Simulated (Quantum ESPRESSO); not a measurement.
# Magnetic state of MnSi (B20 Cr0Mn4Si4) from several starts

Aim: find out which collinear order of MnSi (B20 Cr0Mn4Si4) costs least.

Method: PBE; plane waves with GBRV 1.5 PBE potentials, no spin-orbit coupling, in Quantum ESPRESSO 7.5.

**1. The structure**

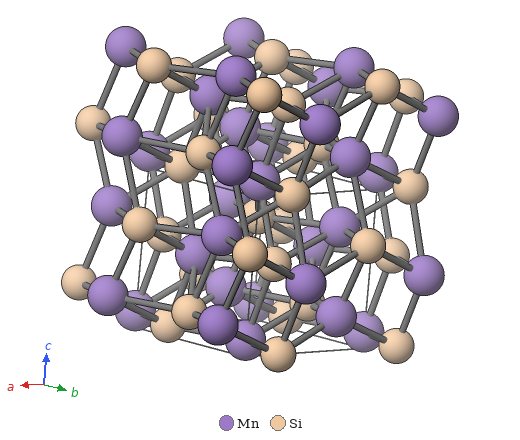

The starting structure, seen from a free direction (manganese light purple, silicon light orange). 2×2×2 cells are drawn.

The cell was typed by rule, not taken from a database of measured structures.

**2. Run 1 (ferro ++++)**

The signs are those of the starting moments on the seeded atoms, the atoms that are given a moment.

pw.in reads:

```
&CONTROL
  calculation = 'scf'
  prefix = 'pwscf'
  outdir = './tmp'
  pseudo_dir = './pseudo'
  disk_io = 'nowf'
/
&SYSTEM
  ibrav = 0
  celldm(1) = 8
  nat = 8
  ntyp = 2
  ecutwfc = 40
  ecutrho = 280
  nbnd = 54
  occupations = 'smearing'
  smearing = 'fd'
  degauss = 0.00367493
  nspin = 2
  starting_magnetization(1) = 0.1333
  starting_magnetization(2) = 0
/
&ELECTRONS
  conv_thr = 1.6d-08
  electron_maxstep = 150
  mixing_beta = 0.3
/
ATOMIC_SPECIES
Mn     54.9380 mn_pbe_v1.5.uspp.F.UPF
Si     28.0850 si_pbe_v1.uspp.F.UPF
CELL_PARAMETERS alat
   1.0771438910367    0.0000000000000    0.0000000000000
   0.0000000000000    1.0771438910367    0.0000000000000
   0.0000000000000    0.0000000000000    1.0771438910367
ATOMIC_POSITIONS crystal
Mn      0.1370000000    0.1370000000    0.1370000000
Mn      0.3630000000    0.8630000000    0.6370000000
Mn      0.8630000000    0.6370000000    0.3630000000
Mn      0.6370000000    0.3630000000    0.8630000000
Si      0.8450000000    0.8450000000    0.8450000000
Si      0.6550000000    0.1550000000    0.3450000000
Si      0.1550000000    0.3450000000    0.6550000000
Si      0.3450000000    0.6550000000    0.1550000000
K_POINTS automatic
10 10 10 0 0 0
```

Command:

```
OMP_NUM_THREADS=1 mpirun -n 4 pw.x -nk 4 -in pw.in > pw.out
```

Log:

```text
Program PWSCF v.7.5 starts

     Message from routine setup:
     using ibrav=0 with symmetry is DISCOURAGED, use correct ibrav instead

     K-points division:     npool     =       4
     Subspace diagonalization in iterative solution of the eigenvalue problem:

     G-vector sticks info
     --------------------
     sticks:   dense  smooth     PW     G-vecs:    dense   smooth      PW
     Sum        1649     949    293                50685    21879    3743

     Using Slab Decomposition

     bravais-lattice index     =            0
     lattice parameter (alat)  =       8.0000  a.u.
     unit-cell volume          =     639.8691 (a.u.)^3
     number of atoms/cell      =            8
     number of atomic types    =            2
     number of electrons       =        76.00
     number of Kohn-Sham states=           54
     kinetic-energy cutoff     =      40.0000  Ry
     charge density cutoff     =     280.0000  Ry
     scf convergence threshold =      1.6E-08
     mixing beta               =       0.3000
     number of iterations used =            8  plain     mixing
     Exchange-correlation= SLA  PW   PBE  PBE
                           (   1   4   3   4   0   0   0)

     celldm(1)=   8.000000  celldm(2)=   0.000000  celldm(3)=   0.000000
     celldm(4)=   0.000000  celldm(5)=   0.000000  celldm(6)=   0.000000

     crystal axes: (cart. coord. in units of alat)
               a(1) = (   1.077144   0.000000   0.000000 )
               a(2) = (   0.000000   1.077144   0.000000 )
               a(3) = (   0.000000   0.000000   1.077144 )

     reciprocal axes: (cart. coord. in units 2 pi/alat)
               b(1) = (  0.928381  0.000000  0.000000 )
               b(2) = (  0.000000  0.928381  0.000000 )
               b(3) = (  0.000000  0.000000  0.928381 )

     PseudoPot. # 1 for Mn read from file:
     mn_pbe_v1.5.uspp.F.UPF
     Pseudo is Ultrasoft + core correction, Zval = 15.0
     Generated by new atomic code, or converted to UPF format
     Using radial grid of  859 points,  6 beta functions with:
                l(1) =   0
                l(2) =   0
                l(3) =   1
                l(4) =   1
                l(5) =   2
                l(6) =   2
     Q(r) pseudized with  8 coefficients,  rinner =    0.950   0.950   0.950
                                                       0.950   0.950

     PseudoPot. # 2 for Si read from file:
     si_pbe_v1.uspp.F.UPF
     Pseudo is Ultrasoft + core correction, Zval =  4.0
     Generated by new atomic code, or converted to UPF format
     Using radial grid of  899 points,  6 beta functions with:
                l(1) =   0
                l(2) =   0
                l(3) =   1
                l(4) =   1
                l(5) =   2
                l(6) =   2
     Q(r) pseudized with  8 coefficients,  rinner =    0.900   0.900   0.900
                                                       0.900   0.900

     atomic species   valence    mass     pseudopotential
     Mn               15.00    54.93800     Mn( 1.00)
     Si                4.00    28.08500     Si( 1.00)

     Starting magnetic structure
     atomic species   magnetization
     Mn              0.133
     Si              0.000

     12 Sym. Ops. (no inversion) found ( 9 have fractional translation)

   Cartesian axes

     site n.     atom                  positions (alat units)
         1        Mn     tau(   1) = (   0.1475687   0.1475687   0.1475687  )
         2        Mn     tau(   2) = (   0.3910032   0.9295752   0.6861407  )
         3        Mn     tau(   3) = (   0.9295752   0.6861407   0.3910032  )
         4        Mn     tau(   4) = (   0.6861407   0.3910032   0.9295752  )
         5        Si     tau(   5) = (   0.9101866   0.9101866   0.9101866  )
         6        Si     tau(   6) = (   0.7055292   0.1669573   0.3716146  )
         7        Si     tau(   7) = (   0.1669573   0.3716146   0.7055292  )
         8        Si     tau(   8) = (   0.3716146   0.7055292   0.1669573  )

     number of k points=    76  Fermi-Dirac smearing, width (Ry)=  0.0037
                       cart. coord. in units 2pi/alat
        k(    1) = (   0.0000000   0.0000000   0.0000000), wk =   0.0010000
        k(    2) = (   0.0000000   0.0000000   0.0928381), wk =   0.0060000
        k(    3) = (   0.0000000   0.0000000   0.1856762), wk =   0.0060000
        k(    4) = (   0.0000000   0.0000000   0.2785143), wk =   0.0060000
        k(    5) = (   0.0000000   0.0000000   0.3713524), wk =   0.0060000
        [... 71 further k-points ...]

     Dense  grid:    50685 G-vectors     FFT dimensions: (  48,  48,  48)

     Smooth grid:    21879 G-vectors     FFT dimensions: (  36,  36,  36)

     Check: negative core charge=   -0.000039
     Generating pointlists ...
     new r_m :   0.2247 (alat units)  1.7978 (a.u.) for type    1
     new r_m :   0.2247 (alat units)  1.7978 (a.u.) for type    2

     Initial potential from superposition of free atoms

     starting charge      73.9970, renormalised to      76.0000
     Starting wfcs are   68 randomized atomic wfcs

     Self-consistent Calculation

     iteration #  1     ecut=    40.00 Ry     beta= 0.30
     Davidson diagonalization with overlap
     ethr =  1.00E-02,  avg # of iterations =  3.4

     total energy              =    -881.28325592 Ry
     estimated scf accuracy    <       7.66405039 Ry

     total magnetization       =     3.84 Bohr mag/cell
     absolute magnetization    =     4.74 Bohr mag/cell

     iteration #  2     ecut=    40.00 Ry     beta= 0.30
     Davidson diagonalization with overlap
     ethr =  1.00E-02,  avg # of iterations =  2.4

     total energy              =    -882.84211425 Ry
     estimated scf accuracy    <       4.79140071 Ry

     total magnetization       =     5.42 Bohr mag/cell
     absolute magnetization    =     6.39 Bohr mag/cell

     iteration #  3     ecut=    40.00 Ry     beta= 0.30
     Davidson diagonalization with overlap
     ethr =  6.30E-03,  avg # of iterations =  1.2

     total energy              =    -883.45461737 Ry
     estimated scf accuracy    <       0.08323580 Ry

     total magnetization       =     5.25 Bohr mag/cell
     absolute magnetization    =     6.14 Bohr mag/cell

     [... further iterations left out ...]

     iteration # 13     ecut=    40.00 Ry     beta= 0.30
     Davidson diagonalization with overlap
     ethr =  8.46E-09,  avg # of iterations =  2.6

     total energy              =    -883.48759792 Ry
     estimated scf accuracy    <       0.00000142 Ry

     total magnetization       =     3.99 Bohr mag/cell
     absolute magnetization    =     4.71 Bohr mag/cell

     iteration # 14     ecut=    40.00 Ry     beta= 0.30
     Davidson diagonalization with overlap
     ethr =  1.87E-09,  avg # of iterations =  2.0

     total energy              =    -883.48759842 Ry
     estimated scf accuracy    <       0.00000002 Ry

     total magnetization       =     3.98 Bohr mag/cell
     absolute magnetization    =     4.70 Bohr mag/cell

     iteration # 15     ecut=    40.00 Ry     beta= 0.30
     Davidson diagonalization with overlap
     ethr =  3.08E-11,  avg # of iterations =  5.0

     total energy              =    -883.48759851 Ry
     estimated scf accuracy    <       0.00000015 Ry

     total magnetization       =     3.98 Bohr mag/cell
     absolute magnetization    =     4.71 Bohr mag/cell

     iteration # 16     ecut=    40.00 Ry     beta= 0.30
     Davidson diagonalization with overlap
     ethr =  3.08E-11,  avg # of iterations =  3.3

     Magnetic moment per site  (integrated on atomic sphere of radius R)
     atom   1 (R=0.225)  charge= 12.9928  magn=  1.0225
     atom   2 (R=0.225)  charge= 12.9928  magn=  1.0225
     atom   3 (R=0.225)  charge= 12.9928  magn=  1.0225
     atom   4 (R=0.225)  charge= 12.9928  magn=  1.0225
     atom   5 (R=0.225)  charge=  1.7536  magn= -0.0463
     atom   6 (R=0.225)  charge=  1.7536  magn= -0.0463
     atom   7 (R=0.225)  charge=  1.7536  magn= -0.0463
     atom   8 (R=0.225)  charge=  1.7536  magn= -0.0463

     End of self-consistent calculation

     Number of k-points >= 100: set verbosity='high' to print the bands.

     the Fermi energy is    15.4999 ev

!    total energy              =    -883.48759867 Ry
     estimated scf accuracy    <          7.9E-09 Ry
     smearing contrib. (-TS)   =      -0.00281480 Ry
     internal energy E=F+TS    =    -883.48478388 Ry

     The total energy is F=E-TS. E is the sum of the following terms:
     one-electron contribution =    -463.41801438 Ry
     hartree contribution      =     272.59185272 Ry
     xc contribution           =    -124.06092744 Ry
     ewald contribution        =    -568.59769478 Ry

     total magnetization       =     3.98 Bohr mag/cell
     absolute magnetization    =     4.70 Bohr mag/cell

     convergence has been achieved in  16 iterations

=------------------------------------------------------------------------------=
   JOB DONE.
=------------------------------------------------------------------------------=
```

Wall time 2 min (4 MPI ranks of AMD EPYC 7B13 (Zen 3), shared host); peak memory 0.75 GiB; 8 min of CPU time.

Spin moment in the atom's sphere by atom:

| atom | spin moment in the atom's sphere (μB) |
| --- | --- |
| Mn1 | 1.02 |
| Mn2 | 1.02 |
| Mn3 | 1.02 |
| Mn4 | 1.02 |
| Si5 | -0.05 |
| Si6 | -0.05 |
| Si7 | -0.05 |
| Si8 | -0.05 |

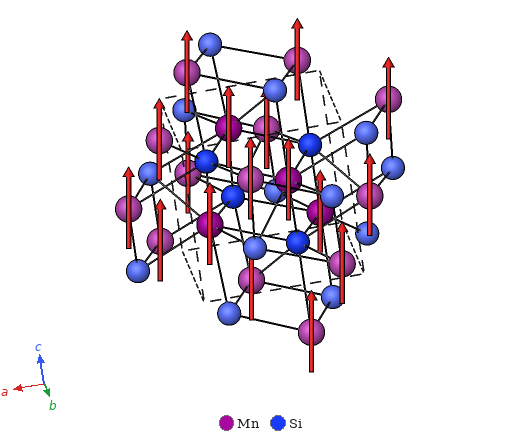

Spin moment in the atom's sphere as arrows, the longest 1.02 μB. Up and down stand for the sign. Arrows give size and sign along the axis of quantisation, drawn up and down the page. Some periodic images of atoms are drawn too.

Numbers from this step:

- smearing term TS: 0.03830 eV
- magnetization: 3.982 μB
- absolute magnetization: 4.702 μB
- final state: ferromagnetic

(Part 1 of 2 ends here.)

[Logs and program files are shortened in this print: banners, set-up blocks, solver, clock and traceback lines can be left out without a mark of their own.]

[Logs are printed without paths, hosts, clocks, repeated set-up lines and the standing remarks that a program may print on its own settings, such as how far it seeks lower states.]

[Hosts, paths, dates, database ids (printed as entryN), source tags and the programs' standing remarks are cut or masked in the printed files.]

[Where a cell is said to come from a database of computed structures, the database is the Materials Project.]
